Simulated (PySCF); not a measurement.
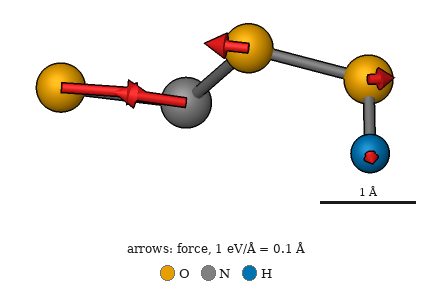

Starting geometry of NHO3 with the computed forces as red arrows. A ball-and-stick model, seen at a tilt.

The start comes from MMFF94s. Its atoms were then displaced at random by about 0.03 Å.

Method: PySCF, PBE0-D3(BJ)/def2-SVP geometry optimisation, gas phase. 

### Is this structure relaxed? If not, where do the atoms go?

It isn't relaxed: the largest force vector, on an O atom, is 9.43 eV/Å. The final displacements follow the starting forces only in part (cosine between the two patterns 0.67). After 7 geometry steps the energy has fallen by 27.5 kcal/mol. An O atom moves most after the best rigid fit: 0.14 Å. Largest moves by element: O 0.14 Å, N 0.09 Å, H 0.08 Å. Some distances before and after: N–O 1.329 → 1.161 Å, O–O 1.305 → 1.393 Å, H–O 0.945 → 0.970 Å, N–O 1.441 → 1.421 Å. Among the angles between lasting bonds that change: N–O–O 109.8° → 107.2°. Cost: 7.9 s on 1 thread of Arm Neoverse V1, with other jobs on the host.
